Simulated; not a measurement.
# Calculations on K$_{8}$GaTa$_{7}$O$_{24}$

Part 1: Relaxation

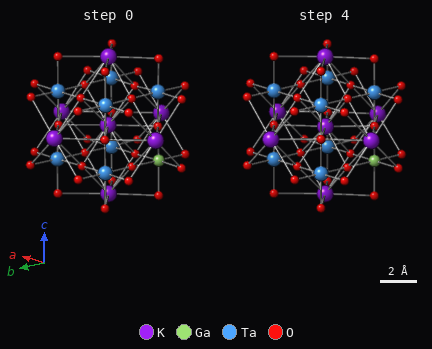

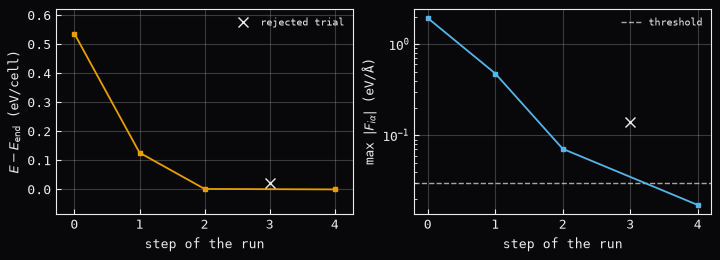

First and last geometry of a relaxation of a defect cell of composition K$_{8}$GaTa$_{7}$O$_{24}$ (cell charge −1), with the history of the run. Style: ball-and-stick. Shown: the atoms within 5.0 Å of the atom that moves most (axes of the cell of the calculation), from a free direction.

Computed with DFT, PBEsol, PAW, plane waves. (plane-wave cutoff 420 eV; k-point mesh 1 × 1 × 1; mesh shifted by (0.25, 0.25, 0.25); collinear spin; atoms relaxed in a fixed cell; force threshold 0.03 eV/Å; at most 80 steps)

Question: Read the history and describe the run.

Answer: It converged. The largest move is that of a K atom, 0.12 Å along [−2 −2 −3]. Largest moves by element: K 0.12 Å, O 0.07 Å, Ta 0.04 Å, Ga 0.03 Å. The cell doesn't change. Some distances before and after: K–Ta 3.400 → 3.533 Å, K–O 2.761 → 2.887 Å, K–O 2.882 → 2.756 Å, K–O 2.804 → 2.886 Å. Among the angles between lasting bonds that change: O–Ta–O 92.9° → 89.8°, O–Ta–O 87.3° → 89.9°, O–Ta–O 177.3° → 179.8°. After 3 accepted moves (4 points after the start) the energy has fallen by 0.537 eV per cell of the calculation. Largest force component: 1.9 eV/Å at the start, 0.017 eV/Å at the end. The line search rejected the trial step at point 3 of the run. The run took 17 s on 1 × NVIDIA H100 80GB HBM3 with 2 threads of AMD EPYC 7R13 Processor, peak memory 1.4 GiB.

Limits of the set-up: the periodic images lie only 8.0 Å apart, so the values are limited by the cell's size; the cell is charged, on a uniform background, and energies carry no finite-size correction.

Part 2: Relaxation

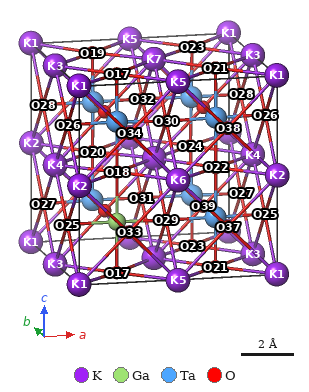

This is the input geometry for a relaxation of a defect cell of composition K8GaTa7O24 (cell charge −2). The picture is a ball-and-stick view of the cell of the calculation, seen slightly off an axis.

Method: DFT, PBEsol, PAW, plane waves.

Input
```yaml
crystal:
  lattice:
    - [7.970878, 0.000000, 0.000000]
    - [0.000000, 7.970878, 0.000000]
    - [0.000000, 0.000000, 7.970878]
  atoms:
    - { symbol: K, position: [0.997856, 0.999165, 0.003005] }
    - { symbol: K, position: [0.001196, 0.001070, 0.499360] }
    - { symbol: K, position: [0.998144, 0.497303, 0.997327] }
    - { symbol: K, position: [0.997935, 0.497064, 0.497475] }
    - { symbol: K, position: [0.499014, 0.001360, 0.997471] }
    - { symbol: K, position: [0.499779, 0.002973, 0.500943] }
    - { symbol: K, position: [0.497805, 0.497279, 0.004073] }
    - { symbol: K, position: [0.500847, 0.500014, 0.504939] }
    - { symbol: Ga, position: [0.250143, 0.246144, 0.251985] }
    - { symbol: Ta, position: [0.251545, 0.252090, 0.754052] }
    - { symbol: Ta, position: [0.248190, 0.747556, 0.253651] }
    - { symbol: Ta, position: [0.249619, 0.744541, 0.747700] }
    - { symbol: Ta, position: [0.749555, 0.249453, 0.248636] }
    - { symbol: Ta, position: [0.751938, 0.250720, 0.749313] }
    - { symbol: Ta, position: [0.752518, 0.752481, 0.250474] }
    - { symbol: Ta, position: [0.748863, 0.749901, 0.745846] }
    - { symbol: O, position: [0.248672, 0.246596, 0.996356] }
    - { symbol: O, position: [0.251920, 0.251881, 0.501519] }
    - { symbol: O, position: [0.248255, 0.750299, 0.994662] }
    - { symbol: O, position: [0.248935, 0.751444, 0.496524] }
    - { symbol: O, position: [0.747949, 0.245470, 0.999934] }
    - { symbol: O, position: [0.749920, 0.247385, 0.499089] }
    - { symbol: O, position: [0.752015, 0.748333, 0.998439] }
    - { symbol: O, position: [0.743868, 0.749198, 0.500578] }
    - { symbol: O, position: [0.000315, 0.253258, 0.249873] }
    - { symbol: O, position: [0.001842, 0.250294, 0.751506] }
    - { symbol: O, position: [0.999992, 0.747074, 0.248408] }
    - { symbol: O, position: [0.997797, 0.748750, 0.747022] }
    - { symbol: O, position: [0.498566, 0.246601, 0.247118] }
    - { symbol: O, position: [0.500598, 0.249701, 0.744304] }
    - { symbol: O, position: [0.495362, 0.747133, 0.252477] }
    - { symbol: O, position: [0.502390, 0.753566, 0.748780] }
    - { symbol: O, position: [0.249966, 0.999262, 0.252001] }
    - { symbol: O, position: [0.252321, 0.999857, 0.750650] }
    - { symbol: O, position: [0.249024, 0.498651, 0.254184] }
    - { symbol: O, position: [0.248750, 0.501370, 0.751051] }
    - { symbol: O, position: [0.751926, 0.005300, 0.253423] }
    - { symbol: O, position: [0.750131, 0.001066, 0.749206] }
    - { symbol: O, position: [0.747596, 0.498553, 0.250522] }
    - { symbol: O, position: [0.747924, 0.500514, 0.747691] }
  symmetry: { detect: false }
kpoints:
  mp_grid: { grid: [1, 1, 1], shift: [0.25, 0.25, 0.25] }
hamiltonian:
  xc: pbesol
total_charge: -2
scf:
  occupations: { method: fermi_dirac, width: 0.01 }
relax:
  f_tol: 0.03
  max_steps: 80
  escape_saddle: false
  adjacent_minimum: "off"
output:
  forces: true
  eigenvalues: true
  populations: true
  charged_corrections: { epsilon: 200 }
  write_density: true
  write_potential: true
  elf: true
  volumetric_format: npy
```

Launched with:
```bash
dft run in.yaml --threads 2 --pin off --max-ram 30400MiB --runs-dir r --events-out ev --progress --plain --backend cuda --devices 0, --max-vram 18GiB
```

What does the optimiser find from here?

Answer. The energy falls by 0.835 eV per cell of the calculation in 3 geometry steps. Largest force component: 2.3 eV/Å at the start, 0.025 eV/Å at the end. K8 moves most: 0.14 Å along [−2 −2 −3]. Largest moves by element: K 0.14 Å, O 0.07 Å, Ta 0.04 Å, Ga 0.03 Å. The cell stays as it was. Some distances before and after: K8–Ta16 3.400 → 3.553 Å, K8–O40 2.761 → 2.904 Å, K8–O29 2.882 → 2.739 Å, K8–O24 2.775 → 2.901 Å. Bond angles that change, for instance: K6–O30–K8 91.7° → 86.7°, K8–O20–Ta12 87.4° → 91.6°, K8–O18–Ga9 91.8° → 87.7°.

The structure at the end:

```
CELL_PARAMETERS angstrom
7.97088 0.00000 0.00000
0.00000 7.97088 0.00000
0.00000 0.00000 7.97088
ATOMIC_POSITIONS crystal
K 0.00685 0.00689 0.00719
K 0.00648 0.00645 0.49272
K 0.00639 0.49243 0.00676
K 0.00652 0.49260 0.49287
K 0.49248 0.00643 0.00668
K 0.49254 0.00643 0.49281
K 0.49248 0.49246 0.00683
K 0.49203 0.49211 0.49239
Ga 0.24951 0.24962 0.24961
Ta 0.24930 0.24953 0.74974
Ta 0.24963 0.74959 0.24967
Ta 0.24949 0.74955 0.74970
Ta 0.74953 0.24928 0.25001
Ta 0.74934 0.24939 0.74995
Ta 0.74961 0.74929 0.24966
Ta 0.74950 0.74939 0.74966
O 0.24989 0.24978 0.99408
O 0.24931 0.24918 0.50561
O 0.24932 0.74957 0.99768
O 0.24952 0.74945 0.50191
O 0.74968 0.24951 0.99768
O 0.74953 0.24972 0.50192
O 0.74961 0.74981 0.99908
O 0.74925 0.74953 0.50050
O 0.99376 0.24982 0.24998
O 0.99749 0.24953 0.74996
O 0.99736 0.74961 0.24989
O 0.99886 0.74954 0.74969
O 0.50539 0.24928 0.24959
O 0.50172 0.24951 0.74967
O 0.50160 0.74950 0.24964
O 0.50023 0.74949 0.74987
O 0.24969 0.99376 0.25007
O 0.24970 0.99739 0.74996
O 0.24930 0.50530 0.24959
O 0.24968 0.50160 0.74964
O 0.74970 0.99752 0.24993
O 0.74969 0.99886 0.74974
O 0.74940 0.50176 0.24970
O 0.74960 0.50023 0.74989
```

The end point in the same view:

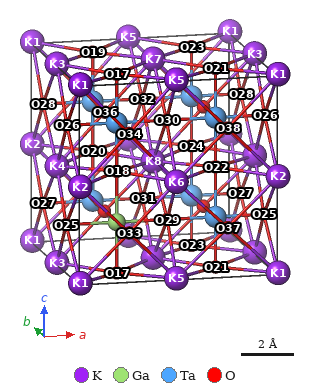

Limits of the set-up: the periodic images lie only 8.0 Å apart, so the values are limited by the cell's size; the cell is charged, on a uniform background, and energies carry no finite-size correction.

Part 3: Defect

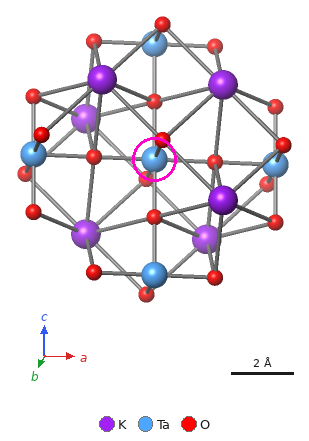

Perfect KTaO$_{3}$. A ball-and-stick model of the atoms within 4.6 Å of one point, in a slice 5.0 Å thick across the line of sight, seen from a free direction.

Theory: DFT, PBEsol, PAW, plane waves. Settings: plane-wave cutoff 420 eV; k-point mesh 1 × 1 × 1; mesh shifted by (0.25, 0.25, 0.25); collinear spin. Fermi-Dirac smearing of 0.01 eV. A uniform background neutralises the charged cell. The axes drawn are those of the host's conventional cell.

A tantalum atom is replaced by gallium at the ringed place, in charge state −1. The supercell has 40 sites, and the atoms are relaxed at the host's cell.

How do the neighbours respond?

Answer. In the host the Ta atom has 6 O at 1.99 Å; the Ga atom ends with 6 O at 2.03 Å. Of the host's atoms, a potassium atom moves furthest from its site, by 0.08 Å. The cell's net moment is 1.00 μB.

The relaxed defect, seen from the same direction:

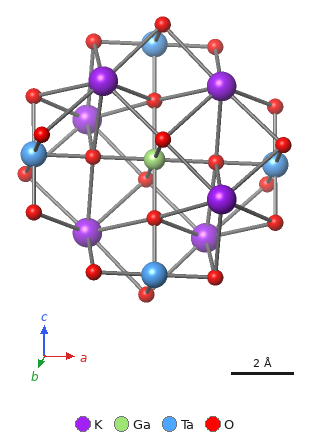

Limits of the set-up: the periodic images lie only 8.0 Å apart, so the values are limited by the cell's size; the cell is charged, on a uniform background, and energies carry no finite-size correction.

Part 4: Defect

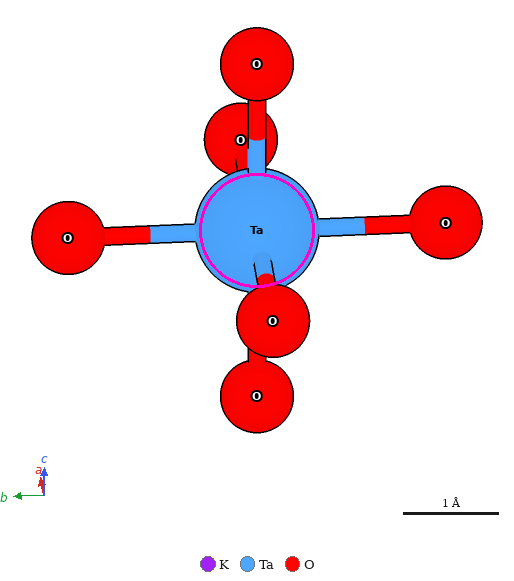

Perfect KTaO3. Style: ball-and-stick. Shown: the atoms within 3.3 Å of one point, from a free direction.

Computed with an electronic-structure code, DFT, PBEsol, PAW, plane waves. (plane-wave cutoff 420 eV; k-point mesh 1 × 1 × 1; mesh shifted by (0.25, 0.25, 0.25); no spin polarisation) Fermi-Dirac smearing of 0.01 eV. A uniform background neutralises the charged cell. The axes drawn are those of the host's conventional cell.

A tantalum atom is replaced by gallium at the ringed place, in charge state −2. The supercell has 40 sites, and the atoms are relaxed at the host's cell.

### How do the neighbours respond?

In the host the Ta atom has 6 O at 1.99 Å; the Ga atom ends with 6 O at 2.04 Å. Of the host's atoms, a potassium atom moves furthest from its site, by 0.10 Å.

The relaxed defect, seen from the same direction:

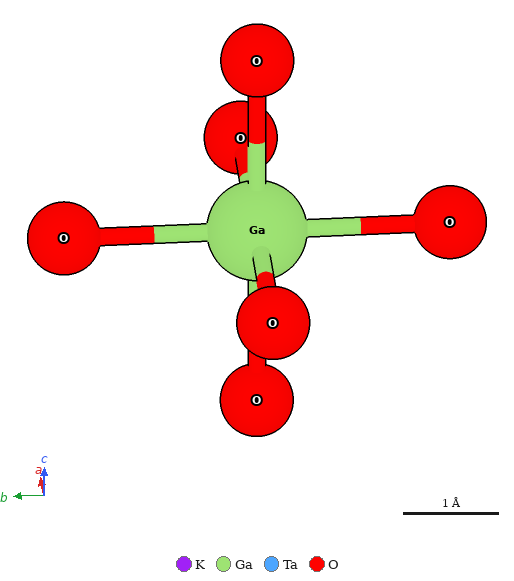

Limits of the set-up: the periodic images lie only 8.0 Å apart, so the values are limited by the cell's size; the cell is charged, on a uniform background, and energies carry no finite-size correction.
